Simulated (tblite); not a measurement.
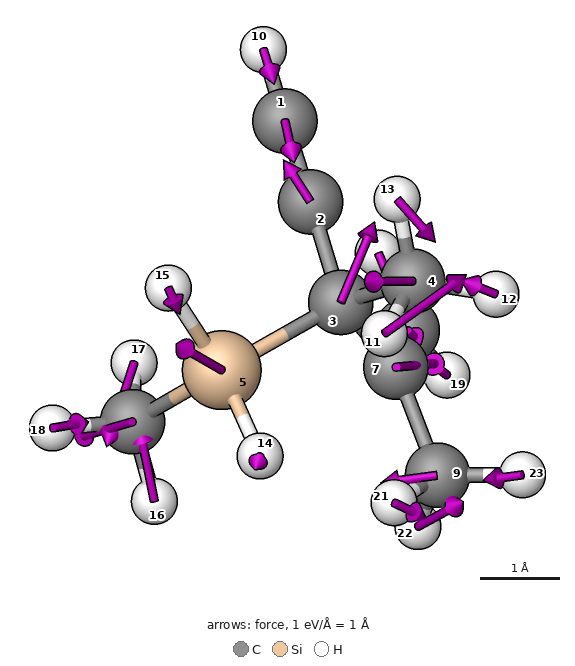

Starting geometry of C8H14Si with the computed forces as purple arrows. A ball-and-stick model, seen at a tilt.

Level of theory: GFN2-xTB geometry optimisation, gas phase (tblite 0.8.0). 

> What follows when this structure is relaxed?

It isn't relaxed: the largest force vector, on a C atom, is 1.67 eV/Å. The final displacements have little in common with the starting forces (cosine between the two patterns 0.19). The atom that moves furthest after the best rigid fit is an H atom (0.89 Å). By element the largest moves are H 0.89 Å, C 0.60 Å, Si 0.10 Å. Some distances before and after: C–Si 1.877 → 1.937 Å, C–H 1.136 → 1.087 Å, C–Si 1.846 → 1.892 Å, H–Si 1.494 → 1.467 Å. Bond angles that change, for instance: C–C–Si 105.1° → 110.1°, C–C–H 105.9° → 110.3°, C–C–C 120.9° → 116.6°. Among other motions, groups turn about C–C by about 35°, C–C by about 30°, C–C by about 20°. Over 191 geometry steps the energy falls by 0.646 eV.

Timing: the GFN2-xTB geometry optimisation behind this (23 atoms in its input) took 3.3 s (wall time) on one thread of Arm Neoverse N1, with a peak memory of 0.18 GiB. The host was shared with other jobs, which can slow a run.
